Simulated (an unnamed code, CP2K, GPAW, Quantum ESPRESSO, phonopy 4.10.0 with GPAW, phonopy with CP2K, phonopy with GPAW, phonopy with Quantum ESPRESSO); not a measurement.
# Be3Sb (Pm-3m): modes at Γ in several programs, part 2 of 3

Wanted: relaxed cell and Γ modes of Be3Sb (Pm-3m), from more than one program.

Quantum ESPRESSO 7.5; DFT LDA, scalar-relativistic, plane waves, PseudoDojo norm-conserving pseudopotentials (first level; the others are named where they enter).

So far, highest optical zone-centre mode (no LO-TO term) (cm⁻¹): step 5 (from forces to phonons, Quantum ESPRESSO LDA (own cell)) 338.

The structure was built from a prototype and need not be the compound's stable phase.

### Step 8. From forces to phonons, GPAW LDA (own cell)

Level of this step: DFT LDA, scalar-relativistic, plane waves, GPAW PAW setups (phonopy 4.10.0 with GPAW).

File phonons.py:

```python
import numpy as np
import phonopy

ph = phonopy.load('phonopy_disp.yaml', produce_fc=False, is_nac=False)
f = np.load('forces.npy')
ph.forces = f - f.mean(axis=1, keepdims=True)
ph.produce_force_constants()
ph.symmetrize_force_constants()
ph.run_qpoints([[0, 0, 0]])
print('THz', np.round(ph.qpoints.frequencies[0], 3))
ph.set_irreps([0, 0, 0], degeneracy_tolerance=0.05)
ph.show_irreps()
```

Run with:

```sh
$ python phonons.py
```

The log of the run:

```text
THz [-6.808 -6.808 -6.808 -0.     0.     0.     5.886  5.886  5.886 10.056
 10.056 10.056]

-------------------------------
  Irreducible representations
-------------------------------
q-point: [0. 0. 0.]
Point group: m-3m
Point group at q-point: m-3m

Original rotation matrices:

     1         2         3         4         5         6
 --------  --------  --------  --------  --------  --------
  1  0  0  -1  0  0   0 -1  0   0  1  0  -1  0  0   1  0  0
  0  1  0   0 -1  0   1  0  0  -1  0  0   0 -1  0   0  1  0
  0  0  1   0  0 -1   0  0  1   0  0 -1   0  0  1   0  0 -1

     7         8         9        10        11        12
 --------  --------  --------  --------  --------  --------
  0  1  0   0 -1  0   1  0  0  -1  0  0   0 -1  0   0  1  0
 -1  0  0   1  0  0   0 -1  0   0  1  0  -1  0  0   1  0  0
  0  0  1   0  0 -1   0  0 -1   0  0  1   0  0 -1   0  0  1

    13        14        15        16        17        18
 --------  --------  --------  --------  --------  --------
 -1  0  0   1  0  0   0  1  0   0 -1  0   0  0  1   0  0 -1
  0  1  0   0 -1  0   1  0  0  -1  0  0   1  0  0  -1  0  0
  0  0 -1   0  0  1   0  0 -1   0  0  1   0  1  0   0 -1  0

    19        20        21        22        23        24
 --------  --------  --------  --------  --------  --------
  0  0  1   0  0 -1   0  0  1   0  0 -1   0  0  1   0  0 -1
  0 -1  0   0  1  0  -1  0  0   1  0  0   0  1  0   0 -1  0
  1  0  0  -1  0  0   0 -1  0   0  1  0  -1  0  0   1  0  0

    25        26        27        28        29        30
 --------  --------  --------  --------  --------  --------
  0  0 -1   0  0  1   0  0 -1   0  0  1   0  0 -1   0  0  1
  1  0  0  -1  0  0   0 -1  0   0  1  0  -1  0  0   1  0  0
  0 -1  0   0  1  0  -1  0  0   1  0  0   0  1  0   0 -1  0

    31        32        33        34        35        36
 --------  --------  --------  --------  --------  --------
  0  0 -1   0  0  1   0  1  0   0 -1  0   1  0  0  -1  0  0
[...]
37        38        39        40        41        42
 --------  --------  --------  --------  --------  --------
[...]
43        44        45        46        47        48
 --------  --------  --------  --------  --------  --------
[...]
Transformation matrix:

 1.000  0.000  0.000
 0.000  1.000  0.000
 0.000  0.000  1.000

Rotation matrices after transformation matrix:

     E         i        C4        S4       C4^2       sgh
 --------  --------  --------  --------  --------  --------
[...]
C4        S4       C4^2       sgh       C2        sgd
 --------  --------  --------  --------  --------  --------
[...]
C4^2       sgh       C2        sgd       C3        S6
 --------  --------  --------  --------  --------  --------
[...]
C2        sgd       C3        S6        C4        S4
 --------  --------  --------  --------  --------  --------
[...]
C3        S6        C2        sgd       C3        S6
 --------  --------  --------  --------  --------  --------
[...]
C4        S4        C3        S6        C4        S4
 --------  --------  --------  --------  --------  --------
[...]
0  1  0   0 -1  0   0  0  1   0  0 -1   0  0  1   0  0 -1
  1  0  0  -1  0  0   1  0  0  -1  0  0   0 -1  0   0  1  0

    C3        S6        C2        sgd       C3        S6
 --------  --------  --------  --------  --------  --------
  0 -1  0   0  1  0  -1  0  0   1  0  0   0 -1  0   0  1  0
  0  0  1   0  0 -1   0  0  1   0  0 -1   0  0 -1   0  0  1
 -1  0  0   1  0  0   0  1  0   0 -1  0   1  0  0  -1  0  0

    C2        sgd       C3        S6        C4        S4
 --------  --------  --------  --------  --------  --------
 -1  0  0   1  0  0   0  1  0   0 -1  0   1  0  0  -1  0  0
  0  0 -1   0  0  1   0  0 -1   0  0  1   0  0 -1   0  0  1
  0 -1  0   0  1  0  -1  0  0   1  0  0   0  1  0   0 -1  0

Character table:

  1 (  -6.808): T1u
    ( 3,   0.0) ( 3, 180.0) ( 1,   0.0) ( 1, 180.0) ( 1, 180.0) ( 1,   0.0)
    ( 1,   0.0) ( 1, 180.0) ( 1, 180.0) ( 1,   0.0) ( 1, 180.0) ( 1,   0.0)
    ( 1, 180.0) ( 1,   0.0) ( 1, 180.0) ( 1,   0.0) ( 0,   0.0) ( 0,   0.0)
    ( 1, 180.0) ( 1,   0.0) ( 0,   0.0) ( 0,   0.0) ( 1,   0.0) ( 1, 180.0)
    ( 0,   0.0) ( 0,   0.0) ( 1, 180.0) ( 1,   0.0) ( 0,   0.0) ( 0,   0.0)
    ( 1,   0.0) ( 1, 180.0) ( 0,   0.0) ( 0,   0.0) ( 1,   0.0) ( 1, 180.0)
    ( 0,   0.0) ( 0,   0.0) ( 1, 180.0) ( 1,   0.0) ( 0,   0.0) ( 0,   0.0)
    ( 1, 180.0) ( 1,   0.0) ( 0,   0.0) ( 0,   0.0) ( 1,   0.0) ( 1, 180.0)

  4 (  -0.000): T1u
    ( 3,   0.0) ( 3, 180.0) ( 1,   0.0) ( 1, 180.0) ( 1, 180.0) ( 1,   0.0)
    ( 1,   0.0) ( 1, 180.0) ( 1, 180.0) ( 1,   0.0) ( 1, 180.0) ( 1,   0.0)
    ( 1, 180.0) ( 1,   0.0) ( 1, 180.0) ( 1,   0.0) ( 0,   0.0) ( 0,   0.0)
    ( 1, 180.0) ( 1,   0.0) ( 0,   0.0) ( 0,   0.0) ( 1,   0.0) ( 1, 180.0)
    ( 0,   0.0) ( 0,   0.0) ( 1, 180.0) ( 1,   0.0) ( 0,   0.0) ( 0,   0.0)
    ( 1,   0.0) ( 1, 180.0) ( 0,   0.0) ( 0,   0.0) ( 1,   0.0) ( 1, 180.0)
    ( 0,   0.0) ( 0,   0.0) ( 1, 180.0) ( 1,   0.0) ( 0,   0.0) ( 0,   0.0)
    ( 1, 180.0) ( 1,   0.0) ( 0,   0.0) ( 0,   0.0) ( 1,   0.0) ( 1, 180.0)

  7 (   5.886): T2u
[...]
10 (  10.056): T1u
    ( 3,   0.0) ( 3, 180.0) ( 1,   0.0) ( 1, 180.0) ( 1, 180.0) ( 1,   0.0)
    ( 1,   0.0) ( 1, 180.0) ( 1, 180.0) ( 1,   0.0) ( 1, 180.0) ( 1,   0.0)
    ( 1, 180.0) ( 1,   0.0) ( 1, 180.0) ( 1,   0.0) ( 0,   0.0) ( 0,   0.0)
    ( 1, 180.0) ( 1,   0.0) ( 0,   0.0) ( 0,   0.0) ( 1,   0.0) ( 1, 180.0)
    ( 0,   0.0) ( 0,   0.0) ( 1, 180.0) ( 1,   0.0) ( 0,   0.0) ( 0,   0.0)
    ( 1,   0.0) ( 1, 180.0) ( 0,   0.0) ( 0,   0.0) ( 1,   0.0) ( 1, 180.0)
    ( 0,   0.0) ( 0,   0.0) ( 1, 180.0) ( 1,   0.0) ( 0,   0.0) ( 0,   0.0)
    ( 1, 180.0) ( 1,   0.0) ( 0,   0.0) ( 0,   0.0) ( 1,   0.0) ( 1, 180.0)
```

Worked out from the results:

```yaml
highest_optical_zone_centre_mode_no_lo_to_term: 335.4 cm⁻¹
lowest_optical_zone_centre_mode: -227.1 cm⁻¹
```

No LO-TO term; unit eigenvectors of the mass-weighted matrix. Modes at Γ, with each element's share of the kinetic energy (negative means imaginary):

| mode | frequency (cm⁻¹) | symmetry | Sb % | Be % |
| --- | --- | --- | --- | --- |
| 1 | -227.1 | T1u | 5 | 95 |
| 2 | -227.1 | T1u | 5 | 95 |
| 3 | -227.1 | T1u | 5 | 95 |
| 4 | 0.0 | T1u | 82 | 18 |
| 5 | 0.0 | T1u | 82 | 18 |
| 6 | 0.0 | T1u | 82 | 18 |
| 7 | 196.3 | T2u | 0 | 100 |
| 8 | 196.3 | T2u | 0 | 100 |
| 9 | 196.3 | T2u | 0 | 100 |
| 10 | 335.4 | T1u | 13 | 87 |
| 11 | 335.4 | T1u | 13 | 87 |
| 12 | 335.4 | T1u | 13 | 87 |

The highest optical mode goes from 337.7 cm⁻¹ in the first level to 335.4 cm⁻¹, in a cell 0.2 % larger, which alone would push it that way.

### Step 9. Side by side: Quantum ESPRESSO LDA PseudoDojo 76 (own cell) and GPAW LDA 650 (own cell)

Both runs label their modes, so like is set beside like.

Numbers from this step:

* root-mean-square difference: 3.11 cm⁻¹
* largest difference: 4.46 cm⁻¹

Optical modes, paired by symmetry label. Frequencies side by side, by row:

| q (reciprocal lattice) | mode | Quantum ESPRESSO LDA PseudoDojo 76 (own cell) (cm⁻¹) | GPAW LDA 650 (own cell) (cm⁻¹) |
| --- | --- | --- | --- |
| 0 0 0 | 1 | -229 | -227.1 |
| 0 0 0 | 2 | -229 | -227.1 |
| 0 0 0 | 3 | -229 | -227.1 |
| 0 0 0 | 7 | 200.8 | 196.3 |
| 0 0 0 | 8 | 200.8 | 196.3 |
| 0 0 0 | 9 | 200.8 | 196.3 |
| 0 0 0 | 10 | 337.7 | 335.4 |
| 0 0 0 | 11 | 337.7 | 335.4 |
| 0 0 0 | 12 | 337.7 | 335.4 |

The largest difference on the solved modes is 4.5 cm⁻¹, 1.3 % of the first level's highest frequency, on a mode that goes from 201 to 196 cm⁻¹.

### Step 10. Displaced cells, GPAW LDA szp(dzp)

Atomic orbitals (szp(dzp)) on a grid make a smaller and less complete basis than plane waves.

This step: DFT LDA, scalar-relativistic, numerical atomic orbitals (szp(dzp)), GPAW PAW setups (GPAW 26.7.0).

File forces.py:

```python
import os
import numpy as np
from ase.io import read, write
from gpaw import GPAW, FermiDirac
from glob import glob
from ase.parallel import parprint, world

def calculator(label):
    return GPAW(mode='lcao', basis='szp(dzp)', h=0.14, xc='LDA', kpts={'size': (12, 12, 12), 'gamma': True},
                occupations=FermiDirac(0.1), convergence={'density': 1e-7}, maxiter=200, txt=label + '.txt')

forces = []
for name in sorted(glob('POSCAR-*')):
    atoms = read(name, format='vasp')
    atoms.calc = calculator(name.replace('POSCAR', 'disp'))
    forces.append(atoms.get_forces())
    parprint(name, 'energy', round(atoms.get_potential_energy(), 6), 'eV  largest force', round(float(abs(forces[-1]).max()), 5), 'eV/A', flush=True)
if world.rank == 0:
    np.save('forces.npy', np.array(forces))
```

File POSCAR:

```
Sb Be
 1.0000000000000000
     3.6904712000000002    0.0000000000000000    0.0000000000000000
     0.0000000000000000    3.6904712000000002    0.0000000000000000
     0.0000000000000000    0.0000000000000000    3.6904712000000002
 Sb  Be 
   1   3
Direct
  0.0000000000000000  0.0000000000000000  0.0000000000000000
  0.0000000000000000  0.4999999999999999  0.4999999999999999
  0.4999999999999999  0.0000000000000000  0.4999999999999999
  0.4999999999999999  0.4999999999999999  0.0000000000000000
```

File displace.py:

```python
import phonopy
from phonopy.interface.calculator import read_crystal_structure, write_supercells_with_displacements

cell, info = read_crystal_structure('POSCAR', interface_mode='vasp')
ph = phonopy.Phonopy(cell, supercell_matrix=[1, 1, 1], primitive_matrix='P')
ph.generate_displacements(distance=0.01)
write_supercells_with_displacements('vasp', ph.supercell, ph.supercells_with_displacements)
ph.save('phonopy_disp.yaml')
print(len(ph.supercells_with_displacements), 'displaced supercells of', len(ph.supercell), 'atoms')
```

Run with:

```sh
$ python displace.py
$ mpirun -n 4 gpaw python forces.py
```

The log of the run:

```text
POSCAR-001 energy -12.17166 eV  largest force 0.0669 eV/A
POSCAR-002 energy -12.17194 eV  largest force 0.03204 eV/A
```

Worked out from the results:

```
net force left over, by displaced cell : 0.00138, 0.00257 eV/Å
```

The largest force components lie between 0.032 and 0.067 eV/Å.

### Step 11. Force constants by phonopy, GPAW LDA szp(dzp)

phonons.py is that of step 8.

Run with:

```sh
$ python phonons.py
```

The log of the run:

```text
THz [-5.964 -5.964 -5.964 -0.     0.     0.     7.685  7.685  7.685 12.767
 12.767 12.767]

-------------------------------
  Irreducible representations
-------------------------------
q-point: [0. 0. 0.]
Point group: m-3m
Point group at q-point: m-3m

Original rotation matrices:

     1         2         3         4         5         6
 --------  --------  --------  --------  --------  --------
  1  0  0  -1  0  0   0 -1  0   0  1  0  -1  0  0   1  0  0
  0  1  0   0 -1  0   1  0  0  -1  0  0   0 -1  0   0  1  0
  0  0  1   0  0 -1   0  0  1   0  0 -1   0  0  1   0  0 -1

     7         8         9        10        11        12
 --------  --------  --------  --------  --------  --------
[...]
13        14        15        16        17        18
 --------  --------  --------  --------  --------  --------
[...]
37        38        39        40        41        42
[...]
43        44        45        46        47        48
[...]
Transformation matrix:

 1.000  0.000  0.000
 0.000  1.000  0.000
 0.000  0.000  1.000
[...]
C4^2       sgh       C2        sgd       C3        S6
[...]
C2        sgd       C3        S6        C4        S4
[...]
C3        S6        C2        sgd       C3        S6
[...]
C4        S4        C3        S6        C4        S4
[...]
C3        S6        C2        sgd       C3        S6
 --------  --------  --------  --------  --------  --------
[...]
C2        sgd       C3        S6        C4        S4
 --------  --------  --------  --------  --------  --------
[...]
0  0 -1   0  0  1   0  0 -1   0  0  1   0  0 -1   0  0  1
  0 -1  0   0  1  0  -1  0  0   1  0  0   0  1  0   0 -1  0

Character table:

  1 (  -5.964): T1u
    ( 3,   0.0) ( 3, 180.0) ( 1,   0.0) ( 1, 180.0) ( 1, 180.0) ( 1,   0.0)
    ( 1,   0.0) ( 1, 180.0) ( 1, 180.0) ( 1,   0.0) ( 1, 180.0) ( 1,   0.0)
    ( 1, 180.0) ( 1,   0.0) ( 1, 180.0) ( 1,   0.0) ( 0,   0.0) ( 0,   0.0)
[...]
4 (  -0.000): T1u
[...]
7 (   7.685): T2u
[...]
10 (  12.767): T1u
[...]
( 0,   0.0) ( 0,   0.0) ( 1, 180.0) ( 1,   0.0) ( 0,   0.0) ( 0,   0.0)
    ( 1, 180.0) ( 1,   0.0) ( 0,   0.0) ( 0,   0.0) ( 1,   0.0) ( 1, 180.0)
```

Worked out from the results:

| Property | Result |
| --- | --- |
| highest optical zone-centre mode (no LO-TO term) | 425.9 cm⁻¹ |
| lowest optical zone-centre mode | -198.9 cm⁻¹ |

No LO-TO term; unit eigenvectors of the mass-weighted matrix. The modes at Γ (shares of kinetic energy by element, %) (negative means imaginary):

| mode | frequency (cm⁻¹) | symmetry | Sb % | Be % |
| --- | --- | --- | --- | --- |
| 1 | -198.9 | T1u | 8 | 92 |
| 2 | -198.9 | T1u | 8 | 92 |
| 3 | -198.9 | T1u | 8 | 92 |
| 4 | 0.0 | T1u | 82 | 18 |
| 5 | 0.0 | T1u | 82 | 18 |
| 6 | 0.0 | T1u | 82 | 18 |
| 7 | 256.4 | T2u | 0 | 100 |
| 8 | 256.4 | T2u | 0 | 100 |
| 9 | 256.4 | T2u | 0 | 100 |
| 10 | 425.9 | T1u | 10 | 90 |
| 11 | 425.9 | T1u | 10 | 90 |
| 12 | 425.9 | T1u | 10 | 90 |

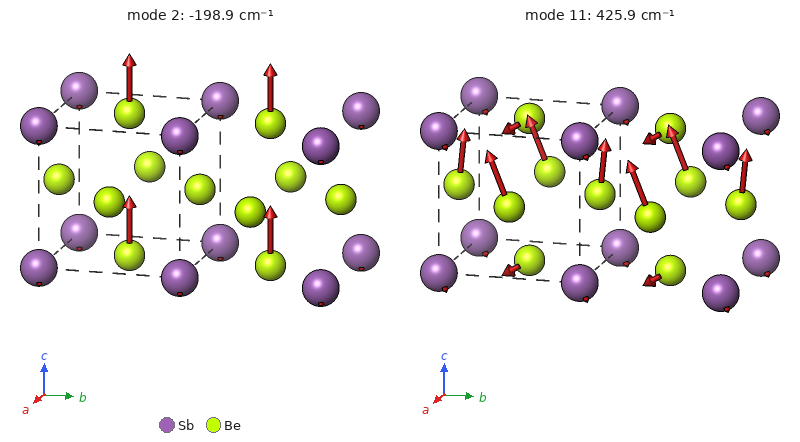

Displacement patterns of modes 2 and 11 at Γ; arrows are exaggerated. 1×2×1 cells are drawn. Some periodic images of atoms are drawn too.

The highest optical mode goes from 338 cm⁻¹ in the first level to 426 cm⁻¹ in the same cell.

### Step 12. The two compared: Quantum ESPRESSO LDA PseudoDojo 76 (own cell) and GPAW LDA szp(dzp)

Worked out from the results:

```
root-mean-square difference : 62.6 cm⁻¹
largest difference          : 88.12 cm⁻¹
```

Optical modes, paired by symmetry label. Frequencies side by side, by row:

| q (reciprocal lattice) | mode | Quantum ESPRESSO LDA PseudoDojo 76 (own cell) (cm⁻¹) | GPAW LDA szp(dzp) (cm⁻¹) |
| --- | --- | --- | --- |
| 0 0 0 | 1 | -229 | -198.9 |
| 0 0 0 | 2 | -229 | -198.9 |
| 0 0 0 | 3 | -229 | -198.9 |
| 0 0 0 | 7 | 200.8 | 256.4 |
| 0 0 0 | 8 | 200.8 | 256.4 |
| 0 0 0 | 9 | 200.8 | 256.4 |
| 0 0 0 | 10 | 337.7 | 425.9 |
| 0 0 0 | 11 | 337.7 | 425.9 |
| 0 0 0 | 12 | 337.7 | 425.9 |

The largest difference on the solved modes is 88.1 cm⁻¹, 26 % of the first level's highest frequency, on a mode that goes from 338 to 426 cm⁻¹.

### Step 13. Forces on displaced atoms, CP2K GFN1-xTB

Extended tight binding keeps a minimal basis and fitted matrix elements, to save cost against DFT; its parameters were fitted to molecules.

This step: GFN1-xTB tight binding, periodic (CP2K 2026.2).

File forces.py:

```python
import os
import numpy as np
from ase.io import read, write
from ase.calculators.cp2k import CP2K
from glob import glob

INP = '''&FORCE_EVAL
 &DFT
  &QS
   METHOD xTB
   EPS_DEFAULT 1E-12
   &XTB
    GFN_TYPE 1
    DO_EWALD T
    CHECK_ATOMIC_CHARGES F
   &END
  &END
  &POISSON
   &EWALD
    EWALD_TYPE SPME
    ALPHA 1.0
    GMAX 75
   &END
  &END
  &KPOINTS
   SCHEME MONKHORST-PACK 12 12 12
   GAMMA_CENTERED T
  &END
  &SCF
   EPS_SCF 1E-6
   SCF_GUESS ATOMIC
   ADDED_MOS 8
   &DIAGONALIZATION
   &END
   &MIXING
    METHOD BROYDEN_MIXING
    ALPHA 0.2
    NBUFFER 10
   &END
   &SMEAR
    METHOD FERMI_DIRAC
    ELECTRONIC_TEMPERATURE 1160
   &END
  &END
 &END
&END'''

def calculator(label):
    return CP2K(command='mpirun -n 4 cp2k.psmp -s', label=label, xc=None, basis_set=None, basis_set_file=None, potential_file=None,
                pseudo_potential=None, cutoff=None, max_scf=200, poisson_solver=None, stress_tensor=False, print_level='MEDIUM', inp=INP)

forces = []
for name in sorted(glob('POSCAR-*')):
    atoms = read(name, format='vasp')
    atoms.calc = calculator(name.replace('POSCAR', 'disp'))
    forces.append(atoms.get_forces())
    print(name, 'energy', round(atoms.get_potential_energy(), 6), 'eV  largest force', round(float(abs(forces[-1]).max()), 5), 'eV/A', flush=True)
    atoms.calc.close()
np.save('forces.npy', np.array(forces))
```

POSCAR is that of step 10.

Changes to displace.py since step 10:

```diff
@@ -5,3 +5,3 @@
 ph = phonopy.Phonopy(cell, supercell_matrix=[1, 1, 1], primitive_matrix='P')
-ph.generate_displacements(distance=0.01)
+ph.generate_displacements(distance=0.03)
 write_supercells_with_displacements('vasp', ph.supercell, ph.supercells_with_displacements)
```

Run with:

```sh
$ python displace.py
$ python forces.py
```

The log of the run:

```text
POSCAR-001 energy -130.16699 eV  largest force 0.14988 eV/A
POSCAR-002 energy -130.170188 eV  largest force 0.09835 eV/A
```

Numbers from this step:

- net force left over, by displaced cell: 0, 0 eV/Å

The largest force components lie between 0.098 and 0.15 eV/Å.

(Part 2 of 3 ends here.)

[Host names and launcher messages were left out of these logs when they were recorded.]

[Logs are printed without paths, hosts, clocks, repeated set-up lines and the standing remarks that a program may print on its own settings, such as how far it seeks lower states.]

[Hosts, paths, dates, database ids (printed as entryN), source tags and the programs' standing remarks are cut or masked in the printed files.]
